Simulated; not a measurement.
System: Ir(100).

The structure is that after relaxation.

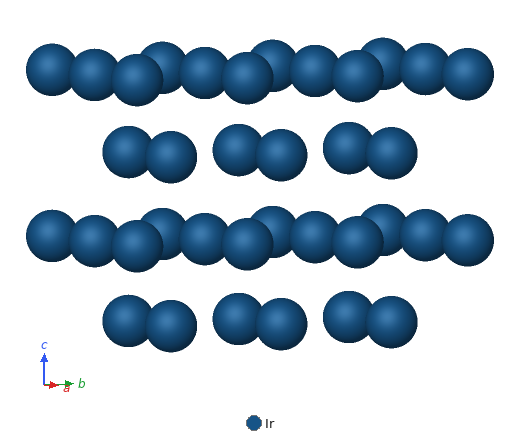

The structure (iridium blue). 2×3×1 cells are drawn. Some periodic images of atoms are drawn too.

The cell holds 4 atoms: 4 Ir. Its edges and angles: a = 2.715 Å, b = 2.715 Å, c = 23.760 Å, α = 90.0°, β = 90.0°, γ = 90.0°. Vacuum lies along c.

```
Ir
1.0
     2.71529    0.00000    0.00000
     0.00000    2.71529    0.00000
     0.00000    0.00000   23.76000
Ir
4
Direct
  0.50000 0.50000 0.37879
  0.00000 0.00000 0.45960
  0.50000 0.50000 0.54241
  0.00000 0.00000 0.62052
```

Level of theory: plane-wave DFT, PBE, built-in PAW. Settings: cutoff 420 eV, 11×11×1 k-mesh, smearing width 0.1 eV, metal Ir, face 100, adsorbate La, site hollow, 4 layers, coverage 0. Values taken over the cell's volume include its vacuum. The main runs have no spin polarisation; a magnetic state could lie lower and would change these results.

Running mean over 1.92 Å of the planar mean; the ramp of the sawtooth is left out.

Question: Give the electron's electrostatic potential energy less the Fermi level against z at this level of theory.

In the vacuum the potential turns flat, and its height over the Fermi level, 5.57 eV, is the work function of the face beside that plateau.

The electron's electrostatic potential energy less the Fermi level by z:

| z (Å) | electron's electrostatic potential energy less the Fermi level (eV) |
| --- | --- |
| 3 | 5.57 |
| 4 | 5.57 |
| 5 | 5.57 |
| 6 | 5.52 |
| 7 | 4.75 |
| 8 | -3.50 |
| 9 | -12.3 |
| 10 | -13.2 |
| 11 | -13.3 |
| 12 | -13.0 |
| 13 | -13.7 |
| 14 | -13.9 |
| 15 | -11.5 |
| 16 | -0.288 |
| 17 | 5.14 |
| 18 | 5.53 |
| 19 | 5.56 |
| 20 | 5.56 |

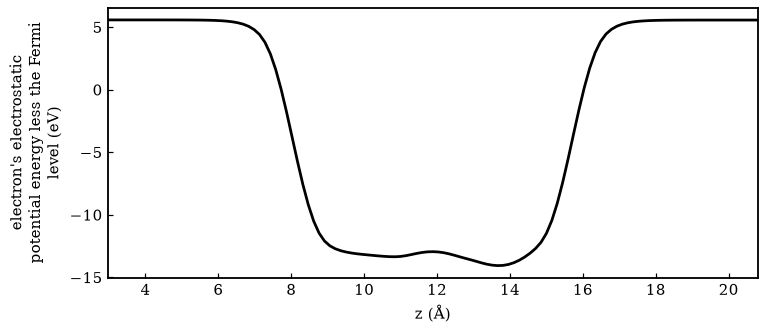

Electron's electrostatic potential energy less the Fermi level, plotted against z.

Measured cost of this study's runs, whether or not they are used above, all on 4 threads of Arm Neoverse N1, shared host:

| run | level | formula | atoms | k-mesh | cutoff | wall time |
| --- | --- | --- | --- | --- | --- | --- |
| relaxation of atoms | PBE | Ir | 4 | 11×11×1 | 420 eV | 55 s |
| relaxation of atoms and DOS | PBE | LaIr16 | 17 | 6×6×1 | 420 eV | 16 min |
| SCF | PBE | LaIr16 | 17 | 6×6×1 | 840 eV | 8.8 min |
| SCF | LDA | LaIr16 | 17 | 6×6×1 | 420 eV | 2 min |
| SCF | r2SCAN | LaIr16 | 17 | 6×6×1 | 500 eV | 3.7 min |
| SCF | RPBE | LaIr16 | 17 | 6×6×1 | 420 eV | 2 min |
| relaxation of atoms and DOS (altered settings) | PBE | LaIr16 | 17 | 4×4×1 | 420 eV | 63 min |
| relaxation of atoms (altered settings) | PBE | Ir | 4 | 11×11×1 | 420 eV | 34 s |

[Logs are printed without paths, hosts, clocks, repeated set-up lines and the standing remarks that a program may print on its own settings, such as how far it seeks lower states.]

[Hosts, paths, dates, database ids (printed as entryN), source tags and the programs' standing remarks are cut or masked in the printed files.]

[Maps of the electrostatic potential energy from the program leave out the sawtooth potential of an applied field or a dipole correction, so their vacuum need not be flat; planar profiles and work functions include it.]
